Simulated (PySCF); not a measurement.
# C₃H₈SSi: NMR shifts, electronic excitations and K edges in gas and solvents, part 2 of 2

PySCF 2.14.0. Atoms count from 0. The steps go on from the part before.

## (5) TDDFT and polarisability: CAM-B3LYP/def2-SVPD

What the job is given:

```
{"job": {"kind": "uv", "xc": "CAM-B3LYP", "basis": "def2-SVPD", "dynamic": true, "nstates": 6, "ntriplets": 0}, "charge": 0, "multiplicity": 1}
Si    -2.289876     0.326507     0.273944
S     -0.487821     1.477751     0.423085
C      0.692953     0.120827     0.507828
C      1.013638    -0.700170    -0.708908
C      2.006727     0.295301    -0.193794
H     -2.288145    -0.522801    -0.955981
H     -2.460186    -0.564074     1.462440
H     -3.410107     1.309598     0.212962
H      0.710442    -0.387042     1.476856
H      0.482668    -0.455074    -1.632281
H      1.209408    -1.766020    -0.563753
H      2.903159    -0.065467     0.316615
H      2.148966     1.213618    -0.769246
```

Method: TDDFT CAM-B3LYP/def2-SVPD, vertical, gas phase, core orbitals frozen in the response.

Log:

```text
coarse grid: 11472 points
cycle   1  E = -806.3255181952  dE =  4.840e-01  |g| = 2.611e-01  |ddm| = 4.581e+00
cycle   2  E = -806.3389752787  dE = -1.346e-02  |g| = 1.957e-01  |ddm| = 8.728e-01
cycle   3  E = -806.3496694512  dE = -1.069e-02  |g| = 3.088e-02  |ddm| = 4.266e-01
cycle   4  E = -806.3499342080  dE = -2.648e-04  |g| = 1.304e-02  |ddm| = 7.649e-02
cycle   5  E = -806.3499779594  dE = -4.375e-05  |g| = 3.004e-03  |ddm| = 2.774e-02
cycle   6  E = -806.3499807067  dE = -2.747e-06  |g| = 8.557e-04  |ddm| = 7.763e-03
final grid: 100272 points
cycle   7  E = -806.4473467480  dE = -2.040e-05  |g| = 2.898e-03  |ddm| = 5.362e-02
cycle   8  E = -806.4473466355  dE =  1.124e-07  |g| = 3.083e-03  |ddm| = 8.995e-03
cycle   9  E = -806.4473490887  dE = -2.453e-06  |g| = 1.854e-04  |ddm| = 4.362e-03
cycle  10  E = -806.4473490957  dE = -7.052e-09  |g| = 1.363e-04  |ddm| = 5.879e-04
cycle  11  E = -806.4473491005  dE = -4.747e-09  |g| = 1.731e-05  |ddm| = 2.283e-04
cycle  12  E = -806.4473491006  dE = -1.123e-10  |g| = 5.341e-06  |ddm| = 5.527e-05
converged SCF energy = -806.4473491006

Static polarisability (au): isotropic 83.189, principal 69.795 78.737 101.034

Singlet excitations
state   eV       nm        f      main configurations
  1   5.7540    215.5   0.00667   H->L 0.64, H->L+2 0.16, H->L+4 0.11
  2   6.3073    196.6   0.01574   H->L+1 0.54, H->L+2 0.26, H->L 0.12
  3   6.8407    181.2   0.00495   H->L+1 0.39, H->L+2 0.32, H->L 0.14
  4   7.0949    174.8   0.00094   H->L+6 0.56, H->L+4 0.26
  5   7.2023    172.1   0.00791   H-1->L 0.30, H->L+7 0.20, H-1->L+2 0.09
  6   7.2725    170.5   0.02436   H->L+3 0.69
```

Run time: 22 s. Hardware: 1 thread, shared host.

The orbitals next to the gap, with their largest atomic shares:

```csv
orbital,eV,atoms
HOMO−3,-10.91,"Si0 23 %, C2 14 %, H5 14 %"
HOMO−2,-10.37,"C4 26 %, C3 23 %, S1 15 %"
HOMO−1,-9.43,"S1 37 %, C2 20 %, C4 13 %"
HOMO,-8.24,"S1 66 %, C2 9 %, Si0 9 %"
LUMO,1.02,"Si0 33 %, S1 30 %, H5 12 %"
LUMO+1,1.24,"Si0 31 %, S1 22 %, C3 8 %"
LUMO+2,1.54,"S1 43 %, Si0 10 %, C2 9 %"
```

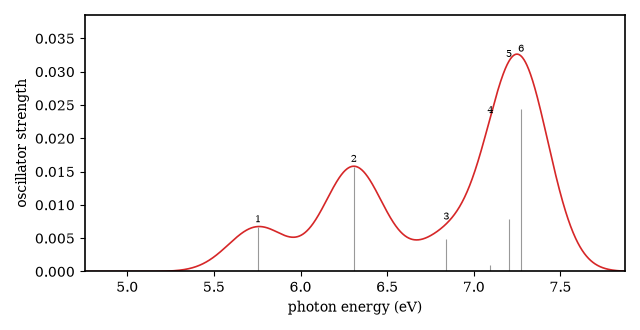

Absorption spectrum from the 6 singlet states computed; above the last one it falls off for lack of states. Lines are broadened to a width of 0.40 eV (Gaussian).

Ground-state properties from the same run:

```csv
property,computed
dipole moment (D),1.59
polarisability (Å³),12.33
HOMO–LUMO gap (eV),9.26
−ε(HOMO) (eV),8.24
C6 with itself (au),2565
```

## (6) Excited states and response: CAM-B3LYP/def2-SVPD in acetone

Same as in step 5 but for these lines:

```diff
@@ -1,2 +1,2 @@
-{"job": {"kind": "uv", "xc": "CAM-B3LYP", "basis": "def2-SVPD", "dynamic": true, "nstates": 6, "ntriplets": 0}, "charge": 0, "multiplicity": 1}
+{"job": {"kind": "uv", "xc": "CAM-B3LYP", "basis": "def2-SVPD", "solvent": "acetone", "nstates": 6, "ntriplets": 0}, "charge": 0, "multiplicity": 1}
 Si    -2.289876     0.326507     0.273944
```

Method: TDDFT CAM-B3LYP/def2-SVPD, vertical, IEF-PCM acetone (non-equilibrium linear response), core orbitals frozen in the response.

Log:

```text
coarse grid: 11472 points
cycle   1  E = -806.3313386315  dE =  4.786e-01  |g| = 2.503e-01  |ddm| = 4.573e+00
cycle   2  E = -806.3454933762  dE = -1.415e-02  |g| = 1.714e-01  |ddm| = 8.346e-01
cycle   3  E = -806.3532689581  dE = -7.776e-03  |g| = 2.967e-02  |ddm| = 3.577e-01
cycle   4  E = -806.3535076673  dE = -2.387e-04  |g| = 1.271e-02  |ddm| = 6.818e-02
cycle   5  E = -806.3535507818  dE = -4.311e-05  |g| = 2.257e-03  |ddm| = 2.693e-02
cycle   6  E = -806.3535525111  dE = -1.729e-06  |g| = 7.835e-04  |ddm| = 6.485e-03
final grid: 100272 points
cycle   7  E = -806.4508961806  dE = -2.065e-05  |g| = 2.867e-03  |ddm| = 5.305e-02
cycle   8  E = -806.4508963331  dE = -1.525e-07  |g| = 2.911e-03  |ddm| = 8.911e-03
cycle   9  E = -806.4508985008  dE = -2.168e-06  |g| = 1.594e-04  |ddm| = 3.953e-03
cycle  10  E = -806.4508985070  dE = -6.159e-09  |g| = 1.220e-04  |ddm| = 5.314e-04
cycle  11  E = -806.4508985108  dE = -3.811e-09  |g| = 1.520e-05  |ddm| = 2.055e-04
cycle  12  E = -806.4508985109  dE = -1.025e-10  |g| = 5.678e-06  |ddm| = 5.647e-05
converged SCF energy = -806.4508985109

Static polarisability (au): isotropic 113.430, principal 99.116 110.589 130.586

Singlet excitations
state   eV       nm        f      main configurations
  1   5.8175    213.1   0.00954   H->L 0.65, H->L+2 0.17
  2   6.3486    195.3   0.02735   H->L+1 0.65, H->L 0.17, H->L+2 0.10
  3   6.9650    178.0   0.00392   H->L+2 0.55, H->L+1 0.22, H->L 0.09
  4   7.2023    172.1   0.00712   H->L+6 0.34, H-1->L 0.26, H->L+5 0.15
  5   7.2388    171.3   0.01920   H->L+5 0.40, H-1->L 0.17, H->L+3 0.09
  6   7.3988    167.6   0.03566   H->L+3 0.76
```

It took 20 s on 1 thread, shared host.

This run: HOMO -8.31 eV, LUMO 1.05 eV; lowest singlet 5.82 eV.

## (7) Excited states and response: CAM-B3LYP/def2-SVPD in chloroform

Same as in step 6 but for these lines:

```diff
@@ -1,2 +1,2 @@
-{"job": {"kind": "uv", "xc": "CAM-B3LYP", "basis": "def2-SVPD", "solvent": "acetone", "nstates": 6, "ntriplets": 0}, "charge": 0, "multiplicity": 1}
+{"job": {"kind": "uv", "xc": "CAM-B3LYP", "basis": "def2-SVPD", "solvent": "chloroform", "nstates": 6, "ntriplets": 0}, "charge": 0, "multiplicity": 1}
 Si    -2.289876     0.326507     0.273944
```

With the program's defaults for keys left out, this is: TDDFT CAM-B3LYP/def2-SVPD, vertical, IEF-PCM chloroform (non-equilibrium linear response), core orbitals frozen in the response.

Log:

```text
coarse grid: 11472 points
cycle   1  E = -806.3299810166  dE =  4.799e-01  |g| = 2.524e-01  |ddm| = 4.575e+00
cycle   2  E = -806.3440636382  dE = -1.408e-02  |g| = 1.760e-01  |ddm| = 8.374e-01
cycle   3  E = -806.3523491842  dE = -8.286e-03  |g| = 2.970e-02  |ddm| = 3.710e-01
cycle   4  E = -806.3525880129  dE = -2.388e-04  |g| = 1.283e-02  |ddm| = 6.862e-02
cycle   5  E = -806.3526315651  dE = -4.355e-05  |g| = 2.380e-03  |ddm| = 2.691e-02
cycle   6  E = -806.3526334418  dE = -1.877e-06  |g| = 7.943e-04  |ddm| = 6.685e-03
final grid: 100272 points
cycle   7  E = -806.4499826386  dE = -2.060e-05  |g| = 2.880e-03  |ddm| = 5.320e-02
cycle   8  E = -806.4499827351  dE = -9.650e-08  |g| = 2.954e-03  |ddm| = 8.933e-03
cycle   9  E = -806.4499849714  dE = -2.236e-06  |g| = 1.650e-04  |ddm| = 4.043e-03
cycle  10  E = -806.4499849776  dE = -6.195e-09  |g| = 1.257e-04  |ddm| = 5.392e-04
cycle  11  E = -806.4499849816  dE = -4.025e-09  |g| = 1.544e-05  |ddm| = 2.092e-04
cycle  12  E = -806.4499849817  dE = -9.709e-11  |g| = 5.486e-06  |ddm| = 5.510e-05
converged SCF energy = -806.4499849817

Static polarisability (au): isotropic 104.396, principal 89.382 100.827 122.980

Singlet excitations
state   eV       nm        f      main configurations
  1   5.7938    214.0   0.00987   H->L 0.65, H->L+2 0.18
  2   6.3320    195.8   0.02627   H->L+1 0.65, H->L 0.14, H->L+2 0.13
  3   6.9220    179.1   0.00472   H->L+2 0.50, H->L+1 0.24, H->L 0.10
  4   7.1786    172.7   0.00136   H->L+6 0.46, H->L+5 0.24, H-1->L 0.09
  5   7.2200    171.7   0.02289   H-1->L 0.31, H->L+5 0.19, H->L+7 0.11
  6   7.3632    168.4   0.03807   H->L+3 0.77
```

Run time: 20 s. Hardware: 1 thread, shared host.

This run: HOMO -8.28 eV, LUMO 1.05 eV; lowest singlet 5.79 eV.

## (8) K-edge absorption: BHandHLYP/def2-SVPD+aug-pcX-1+pcseg-1

Same as in step 7 but for these lines:

```diff
@@ -1,2 +1,2 @@
-{"job": {"kind": "uv", "xc": "CAM-B3LYP", "basis": "def2-SVPD", "solvent": "chloroform", "nstates": 6, "ntriplets": 0}, "charge": 0, "multiplicity": 1}
+{"job": {"kind": "xas", "xc": "BHandHLYP", "basis": {"default": "aug-pcX-1", "H": "pcseg-1", "Si": "def2-SVPD", "S": "def2-SVPD"}}, "charge": 0, "multiplicity": 1}
 Si    -2.289876     0.326507     0.273944
```

Level: core-valence-separated TDA BHandHLYP/aug-pcX-1 H:pcseg-1 Si:def2-SVPD S:def2-SVPD, K edges, non-relativistic, gas phase.

Log:

```text
coarse grid: 11472 points
cycle   1  E = -806.3946717727  dE =  5.144e-01  |g| = 2.690e-01  |ddm| = 3.664e+00
cycle   2  E = -806.4116856889  dE = -1.701e-02  |g| = 1.718e-01  |ddm| = 7.336e-01
cycle   3  E = -806.4197824926  dE = -8.097e-03  |g| = 4.122e-02  |ddm| = 3.343e-01
cycle   4  E = -806.4202547582  dE = -4.723e-04  |g| = 1.097e-02  |ddm| = 8.391e-02
cycle   5  E = -806.4202848162  dE = -3.006e-05  |g| = 2.737e-03  |ddm| = 1.756e-02
cycle   6  E = -806.4202869224  dE = -2.106e-06  |g| = 7.671e-04  |ddm| = 5.419e-03
final grid: 100272 points
cycle   7  E = -806.4878739619  dE = -3.888e-05  |g| = 2.685e-03  |ddm| = 3.463e-02
cycle   8  E = -806.4878739643  dE = -2.438e-09  |g| = 2.596e-03  |ddm| = 7.722e-03
cycle   9  E = -806.4878756456  dE = -1.681e-06  |g| = 2.148e-04  |ddm| = 3.886e-03
cycle  10  E = -806.4878756566  dE = -1.101e-08  |g| = 1.213e-04  |ddm| = 5.006e-04
cycle  11  E = -806.4878756603  dE = -3.638e-09  |g| = 1.628e-05  |ddm| = 1.620e-04
cycle  12  E = -806.4878756604  dE = -9.436e-11  |g| = 7.007e-06  |ddm| = 4.632e-05
converged SCF energy = -806.4878756604

C K edge
   eV          f      from atoms
  285.609   0.04523   C2
  285.924   0.01152   C3
  285.948   0.01282   C4
  286.129   0.01623   C4
  286.170   0.03171   C3
  286.548   0.00961   C3 C4
  286.558   0.04468   C4 C3
  286.677   0.01549   C2
  286.837   0.00771   C3
  286.961   0.00879   C4
  286.994   0.00966   C4
  287.057   0.01261   C3
  287.444   0.03185   C2
  287.477   0.00062   C3
  287.570   0.00132   C4
  287.582   0.00309   C3
```

Run time: 11 s. Hardware: 1 thread, shared host.

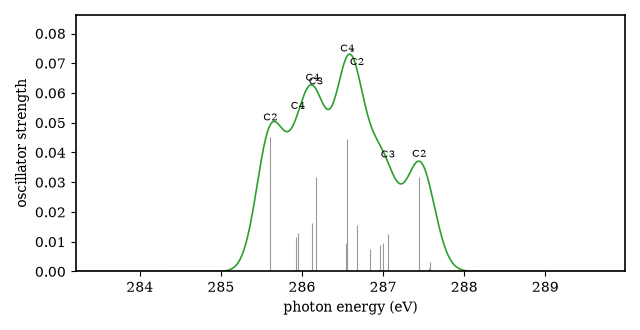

The C K edge. Lines are broadened to a width of 0.40 eV (Gaussian).

## (9) Comparing the runs: NMR shifts

Shifts (ppm) of some atoms, chosen among heavy atoms and hydrogens apart, means over like atoms, with basis size and wall time:

```csv
run,C2,C3,H5,H8,H10,Si0,S1,functions,time
PBE0/pcSseg-1 in acetone,14.2,11.9,4.56,1.72,0.98,-52.1,-152,139,15 s
PBE0/pcSseg-1 in chloroform,14.1,11.8,4.55,1.66,0.93,-52.1,-150,139,12 s
```

The continuum's effect on the ground state:

```csv
solvent,ε,polarisation energy (Eh),μ (D)
chloroform,4.71,-0.0031,2.02
acetone,20.49,-0.0043,2.18
```

## (10) Run by run: electronic excitations

Excitations and ground-state properties, with basis size and wall time:

```csv
run,lowest singlet (eV),brightest (eV),f,gap (eV),α (Å³),μ (D),functions,time
CAM-B3LYP/def2-SVPD,5.75,7.27,0.024,9.26,12.33,1.59,175,22 s
CAM-B3LYP/def2-SVPD in acetone,5.82,7.40,0.036,9.36,16.81,2.19,175,20 s
CAM-B3LYP/def2-SVPD in chloroform,5.79,7.36,0.038,9.33,15.47,2.02,175,20 s
```

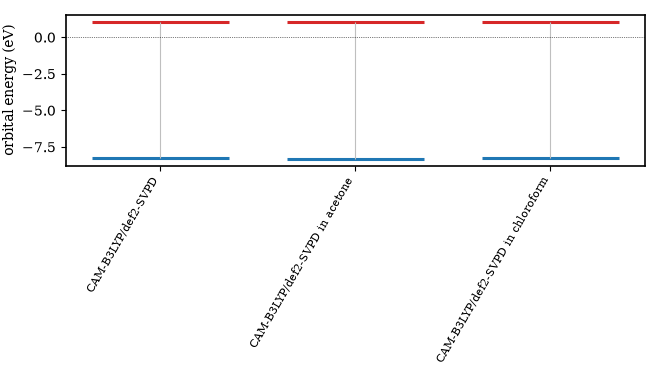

HOMO (blue) and LUMO (red) run by run.

The continuum's effect on the ground state:

```csv
solvent,ε,polarisation energy (Eh),μ (D)
chloroform,4.71,-0.0030,2.02
acetone,20.49,-0.0042,2.19
```

## (11) What came out

The summary covers parts 1 to 2.

| quantity | value |
| --- | --- |
| point group | C1 |
| rotational constants (main isotopes) | 6.63, 1.87, 1.58 GHz |
| 13C shifts against TMS (PBE0/pcSseg-1, acetone, means over atoms taken as alike) | 14.2, 11.9 ppm |
| 1H shifts against TMS (PBE0/pcSseg-1, acetone, means over atoms taken as alike) | 4.56, 1.72, 0.98, 0.55 ppm |
| 29Si shifts against TMS (PBE0/pcSseg-1, acetone) | -52.1 ppm |
| 33S shifts against CS2 (PBE0/pcSseg-1, acetone) | -152 ppm |
| lowest singlet (CAM-B3LYP/def2-SVPD) | 5.75 eV (215 nm), f = 0.007 |
| brightest single state of those computed | state 6, 7.27 eV, f = 0.024 |
| C K edge | first line 285.61 eV, strongest 285.61 eV (f = 0.045) |
| range of the shift of S1 | -152 to -150 ppm |
| range of the lowest singlet | 5.75 to 5.82 eV |

The optimisation took 3 steps and gained 0.094 eV; among the close pairs (by a distance rule), Si0–H7 changed most, from 1.451 to 1.492 Å. At PBE0/pcSseg-1: Shielding is most anisotropic at S1 (span 430 ppm, paramagnetic term -410 ppm). The lowest singlet, at 5.75 eV, is HOMO→LUMO 0.64, HOMO→LUMO+2 0.16 and is weak; of the 6 states computed, the strongest absorption comes from state 6 at 7.27 eV (the last computed, so partners may be missing). At the C edge the strongest single line lifts a 1s electron of C2 into several orbitals, led by LUMO+5 (weight 0.48), and it is the first line. Absolute edge energies from this method are off by several eV; spacings are better. In ppm, S1 moves most: its shift spreads over 3 ppm, from -152 (PBE0/pcSseg-1 in acetone) to -150 (PBE0/pcSseg-1 in chloroform). The continuum holds electrostatics alone: no hydrogen bonds to the solvent, and the gas-phase geometry is kept. The lowest singlet runs from 5.75 eV (CAM-B3LYP/def2-SVPD) to 5.82 eV (CAM-B3LYP/def2-SVPD in acetone), while the orbital gap spans 9.26 to 9.36 eV. The lowest state need not be the same one in every run.
